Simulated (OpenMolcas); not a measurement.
# SiNH₄F: single-point calculation (part 1 of 2)

The run: single-point calculation of SiNH₄F, SMILES N[SiH2]F. Method and program: NEVPT2/aug-cc-pVDZ (OpenMolcas 26.06).

A bond length was changed on purpose from its optimised value.

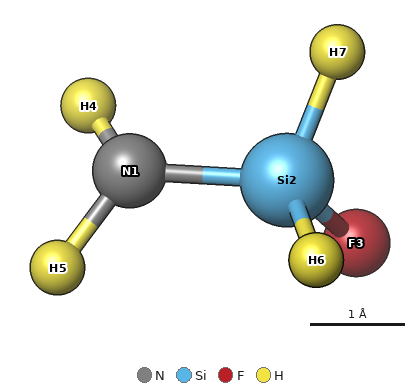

*The structure (ball-and-stick view, seen at a tilt; atoms are numbered from 1 in the order of the input).*

Bond lengths as drawn: F–Si 1.60 Å, H–N 1.01 to 1.31 Å, H–Si 1.48 Å and N–Si 1.70 Å.

Input file
```
* FH4NSi NEVPT2

&GATEWAY
 BasLib=$CurrDir
 BasisSet
 N.aug-cc-pVDZ....
 N1 -0.485305 0.286653 -0.735234 angstrom
 End of Basis
 BasisSet
 Si.aug-cc-pVDZ....
 Si2 0.807295 -0.168047 0.263366 angstrom
 End of Basis
 BasisSet
 F.aug-cc-pVDZ....
 F3 0.791295 -1.706247 0.719766 angstrom
 End of Basis
 BasisSet
 H.aug-cc-pVDZ....
 H4 -0.510405 0.052753 -1.713634 angstrom
 H5 -1.682200 0.513500 -0.258400 angstrom
 H6 0.732095 0.623853 1.510666 angstrom
 H7 2.065595 0.015653 -0.492334 angstrom
 End of Basis

&SEWARD

&RASSCF
 FileOrb=$CurrDir/step2.RasOrb
 Spin=1
 Nactel=8 0 0
 Inactive=13
 Ras2=7
 OrbListing=NoCore
 OrbAppear=Compact

&CASPT2
 SC-NEVPT2
 Frozen=7
```

Run on 1 thread of Intel Xeon (Sapphire Rapids), 64 GiB of memory available, shared host.

Run as:
```bash
export MOLCAS_MEM=1860
pymolcas step5.input > step5.log
```

Output
```
--- Start Module: gateway ---

                                              &GATEWAY

                       available to each process: 1.9 GB of memory, 1 thread

 Basis Set     1 Label: N.AUG-CC-PVDZ....
 Basis set is read from library:.
 basistype.tbl is not found

 Basis Set     2 Label: SI.AUG-CC-PVDZ....
 Basis set is read from library:.
 basistype.tbl is not found

 Basis Set     3 Label: F.AUG-CC-PVDZ....
 Basis set is read from library:.
 basistype.tbl is not found

 Basis Set     4 Label: H.AUG-CC-PVDZ....
 Basis set is read from library:.
 basistype.tbl is not found

++    Symmetry information:
      ---------------------

                    Character Table for C1

                             E
                    a        1  x, y, xy, Rz, z, xz, Ry, yz, Rx, I
--

++    Basis set information:
      ----------------------

      Basis set label: N.AUG-CC-PVDZ.........

      Electronic valence basis set:
      ------------------
      Associated Effective Charge   7.000000 au
      Associated Actual Charge      7.000000 au
      Nuclear Model: Point charge

      Shell  nPrim  nBasis  Cartesian Spherical Contaminant
         s      10       4        X
         p       5       3        X
         d       2       2                 X

      Basis set label: SI.AUG-CC-PVDZ.........

      Electronic valence basis set:
      ------------------
      Associated Effective Charge  14.000000 au
      Associated Actual Charge     14.000000 au
      Nuclear Model: Point charge

      Shell  nPrim  nBasis  Cartesian Spherical Contaminant
         s      13       5        X
         p       9       4        X
         d       2       2                 X

      Basis set label: F.AUG-CC-PVDZ.........

      Electronic valence basis set:
      ------------------
      Associated Effective Charge   9.000000 au
      Associated Actual Charge      9.000000 au
      Nuclear Model: Point charge

      Shell  nPrim  nBasis  Cartesian Spherical Contaminant
         s      10       4        X
         p       5       3        X
         d       2       2                 X

      Basis set label: H.AUG-CC-PVDZ.........

      Electronic valence basis set:
      ------------------
      Associated Effective Charge   1.000000 au
      Associated Actual Charge      1.000000 au
      Nuclear Model: Point charge

      Shell  nPrim  nBasis  Cartesian Spherical Contaminant
         s       5       3        X
         p       2       2        X
--

++    Molecular structure info:
      -------------------------

                    ************************************************
                    **** Cartesian Coordinates / bohr, angstrom ****
                    ************************************************

     Center  Label                x              y              z                     x              y              z
        1      N1              -0.917094       0.541696      -1.389391             -0.485305       0.286653      -0.735234
        2      SI2              1.525566      -0.317563       0.497690              0.807295      -0.168047       0.263366
        3      F3               1.495331      -3.224340       1.360161              0.791295      -1.706247       0.719766
        4      H4              -0.964526       0.099689      -3.238299             -0.510405       0.052753      -1.713634
        5      H5              -3.178897       0.970374      -0.488305             -1.682200       0.513500      -0.258400
        6      H6               1.383459       1.178911       2.854745              0.732095       0.623853       1.510666
        7      H7               3.903409       0.029580      -0.930376              2.065595       0.015653      -0.492334

                    ***************************************
                    *    InterNuclear Distances / bohr    *
                    ***************************************

               1 N1            2 SI2           3 F3            4 H4            5 H5            6 H6
    1 N1       0.000000
    2 SI2      3.204058        0.000000
    3 F3       5.250033        3.032181        0.000000
    4 H4       1.901600        4.509132        6.184326        0.000000
    5 H5       2.472140        4.976238        6.546821        3.636482        0.000000
    6 H6       4.869423        2.795593        4.651335        6.618379        5.659909        0.000000
    7 H7       4.869312        2.795356        4.651171        5.387783        7.158183        4.690230

               7 H7
    7 H7       0.000000

                    *******************************************
                    *    InterNuclear Distances / angstrom    *
                    *******************************************

               1 N1            2 SI2           3 F3            4 H4            5 H5            6 H6
    1 N1       0.000000
    2 SI2      1.695514        0.000000
    3 F3       2.778198        1.604561        0.000000
    4 H4       1.006283        2.386130        3.272604        0.000000
    5 H5       1.308200        2.633312        3.464428        1.924343        0.000000
    6 H6       2.576787        1.479364        2.461380        3.502295        2.995095        0.000000
    7 H7       2.576729        1.479239        2.461294        2.851092        3.787947        2.481963

               7 H7
    7 H7       0.000000

                    **************************************
                    *    Valence Bond Angles / degree    *
                    **************************************
                          Atom centers                 Phi
                      4 H4       1 N1       5 H5       111.83
                      6 H6       2 SI2      7 H7       114.05
--

            Nuclear Potential Energy            117.30375266 au

--- Stop Module: gateway /rc=_RC_ALL_IS_WELL_ ---

--- Start Module: seward ---

                                              &SEWARD

                       available to each process: 1.9 GB of memory, 1 thread

               SEWARD will generate:
                  Multipole Moment integrals up to order  2
                  Kinetic Energy integrals
                  Nuclear Attraction integrals (point charge)
                  One-Electron Hamiltonian integrals
                  Velocity integrals
                  Orbital angular momentum around (  0.9137  -0.9269   0.2845 )
                  Velocity quadrupole around (  0.9137  -0.9269   0.2845 )
                  Two-Electron Repulsion integrals

                   Integrals are discarded if absolute value <: 1.00E-14
                   Integral cutoff threshold is set to       <: 1.00E-16

            Nuclear Potential Energy            117.30375266 au

      Basis set specifications :
      Symmetry species         a
      Basis functions          109

--- Stop Module: seward /rc=_RC_ALL_IS_WELL_ ---
--- Module seward spent 3 seconds ---

--- Start Module: rasscf ---

                                              &RASSCF

                       available to each process: 1.9 GB of memory, 1 thread

      Header of the ONEINT file:
      --------------------------

      OrdInt status: non-squared

      Cartesian coordinates in angstrom:
      -----------------------------------------------------
      No.  Label        X            Y            Z
      -----------------------------------------------------
       1   N1        -0.48530500   0.28665300  -0.73523400
       2   SI2        0.80729500  -0.16804700   0.26336600
       3   F3         0.79129500  -1.70624700   0.71976600
       4   H4        -0.51040500   0.05275300  -1.71363400
       5   H5        -1.68220000   0.51350000  -0.25840000
       6   H6         0.73209500   0.62385300   1.51066600
       7   H7         2.06559500   0.01565300  -0.49233400
      -----------------------------------------------------
      Nuclear repulsion energy =  117.30375266

++    Wave function specifications:
      -----------------------------

      Number of closed shell electrons          26
      Number of electrons in active shells       8
      Max number of holes in RAS1 space          0
      Max nr of electrons in RAS3 space          0
      Number of inactive orbitals               13
      Number of active orbitals                  7
      Number of secondary orbitals              89
      Spin quantum number                      0.0
      State symmetry                             1
--

++    Orbital specifications:
      -----------------------

      Symmetry species                           1
                                                 a
      Frozen orbitals                            0
      Inactive orbitals                         13
      Active orbitals                            7
      RAS1 orbitals                              0
      RAS2 orbitals                              7
      RAS3 orbitals                              0
      Secondary orbitals                        89
      Deleted orbitals                           0
      Number of basis functions                109
--

++    CI expansion specifications:
      ----------------------------

      Number of CSFs                           490
      Number of spin combinations              630
      Number of determinants                  1225
      Number of root(s) required                 1
      Root chosen for geometry opt.              1
      CI root used                               1

      highest root included in the CI            1
      max. size of the explicit Hamiltonian    200
--

++    Optimization specifications:
      ----------------------------

      RASSCF algorithm: Conventional
      Maximum number of macro iterations       200
      Maximum number of SX iterations          100
      Threshold for RASSCF energy            1.000E-08
      Threshold for max MO rotation          1.000E-01
      Threshold for max BLB element          1.000E-04
      Level shift parameter                  5.000E-01
      Make Quasi-Newton update
--

      The MO-coefficients are taken from the file:
      step2.RasOrb
      Title: RASSCF average (pseudo-natural) orbitals

      Total molecular charge    0.00

      ************************************************************************************************************************
      *                                            Wave function control section                                             *
      ************************************************************************************************************************

                                         RASSCF iterations: Energy and convergence statistics
                                         ----------------------------------------------------

          iter iter root      energy       change     param      element    value   shift minimum  type update hh:mm:ss
 Nr of preliminary CI iterations:   4
        1   1    5    1  -445.29228786    0.00E+00   5.93E-05    3  19 1 -8.75E-06   0.05   0.00    SX    NO    0:00:01
        2   1    3    1  -445.29228786   -7.01E-10   1.01E-05    3  19 1  1.20E-06   0.05   0.00    SX    NO    0:00:00
        3   1    3    1  -445.29228786   -5.64E-11   2.30E-06   17  34 1 -3.33E-07   0.05   0.00    SX    NO    0:00:00
        4   3    5    1  -445.29228788   -2.53E-08*  4.86E-05    3  19 1  6.54E-06   0.05   0.00    SX    NO    0:00:00
        5   1    3    1  -445.29228788   -3.32E-10   1.26E-05    3  18 1 -8.04E-07   0.05   1.25    QN   YES    0:00:00
      Convergence after  5 iterations
        6   1    3    1  -445.29228788   -2.75E-11   1.26E-05    3  19 1 -2.66E-07   0.05   1.25    QN   YES    0:00:00

      ************************************************************************************************************************
                                                      Wave function printout:
                       occupation of active orbitals, and spin coupling of open shells (u,d: Spin up or down)
      ************************************************************************************************************************

      Note: transformation to natural orbitals
      has been made, which may change the order of the CSFs.

      printout of CI-coefficients larger than  0.05 for root  1
      energy=    -445.292288
      conf/sym  1111111     Coeff  Weight
             1  2222000   0.97781 0.95611
            10  2220002  -0.07300 0.00533
            43  2u2d0ud   0.05380 0.00289
            60  u22du0d   0.06029 0.00364
           134  2022020  -0.07530 0.00567
           171  0222200  -0.12900 0.01664

      Natural orbitals and occupation numbers for root  1
      sym 1:   1.956270   1.979148   1.999088   1.975894   0.044682   0.021309   0.023609

      ************************************************************************************************************************
      *                                                    Final results                                                     *
      ************************************************************************************************************************

++    Final optimization conditions:
      ------------------------------

      Average CI energy                            -445.29228788
      RASSCF energy for state  1                   -445.29228788
      Super-CI energy                                -0.00000000
      RASSCF energy change                            0.00000000
      Max change in MO coefficients               2.390E-05
      Max non-diagonal density matrix element     1.259E-05
      Maximum BLB matrix element                 -2.660E-07
      (orbital pair   3,  19 in symmetry   1)
      Norm of electronic gradient            1.350E-06
--

      Final state energy(ies):
      ------------------------

::    RASSCF root number  1 Total energy:   -445.29228788

++    Molecular orbitals:
      -------------------

      Pseudonatural active orbitals and approximate occupation numbers

      MOLECULAR ORBITALS FOR SYMMETRY SPECIES 1: a

      INDEX  ENERGY  OCCUPATION COEFFICIENTS ...
          1  -68.8407    2.0000
                24 SI2    1s     ( 1.0001)
          2  -26.2833    2.0000
                51 F3     1s     ( 1.0007)
          3  -15.4035    2.0000
                 1 N1     1s     ( 0.9976)
          4   -6.1801    2.0000
                25 SI2    1s     ( 1.0087)
          5   -4.2880    2.0000
                29 SI2    2px    ( 0.3481)  33 SI2    2py    (-0.7868)  37 SI2    2pz    ( 0.5095)
          6   -4.2869    2.0000
                29 SI2    2px    ( 0.7434)  33 SI2    2py    ( 0.5627)  37 SI2    2pz    ( 0.3619)
          7   -4.2863    2.0000
                29 SI2    2px    (-0.5715)  33 SI2    2py    ( 0.2528)  37 SI2    2pz    ( 0.7808)
          8   -1.5779    2.0000
                26 SI2    1s     ( 0.1041)  27 SI2    1s     (-0.2524)  52 F3     1s     ( 0.9212)  54 F3     1s     ( 0.1460)

          9   -0.7558    2.0000
                26 SI2    1s     ( 0.5677)  27 SI2    1s     (-0.5390)  30 SI2    2px    ( 0.1239)  34 SI2    2py    (-0.1117)
                35 SI2    2py    ( 0.1505)  38 SI2    2pz    ( 0.1078)  52 F3     1s     (-0.2182)  54 F3     1s     ( 0.1541)
                58 F3     2py    ( 0.6768)  61 F3     2pz    (-0.1897)  92 H6     1s     ( 0.2120) 101 H7     1s     ( 0.2221)
```

The OpenMolcas run behind this (7 atoms in its input) took 12 s (wall time) on one thread of Intel Xeon Platinum 8488C (Sapphire Rapids). The machine was shared with other jobs.
